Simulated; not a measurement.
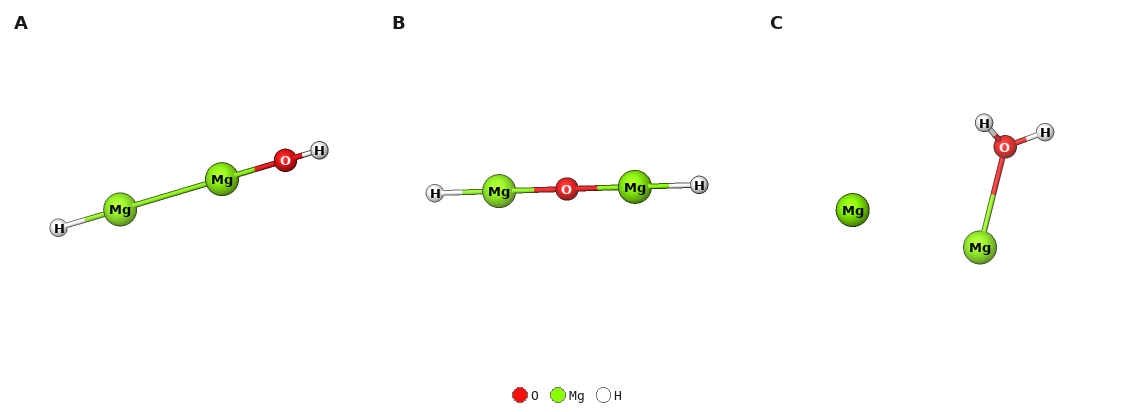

3 stationary structures of one formula. Geometries: PBE0-D4/def2-TZVP. Electronic energies: r2SCAN-D4/def2-TZVPP, without zero-point energy. No frequency run is at hand to confirm each as a minimum.

### Rank them by energy, lowest first.

B is lowest (D∞h); A lies 66.4 kJ/mol above it (C∞v), C lies 182.0 kJ/mol above it (C1).

Run times: 3 timed runs behind this (r2SCAN-D4/def2-TZVPP; inputs of 5 atoms) needed 1.7 to 1.9 s of wall time each, on 2 threads of Arm Neoverse V2. The hosts were shared with other jobs. The program was a development build.
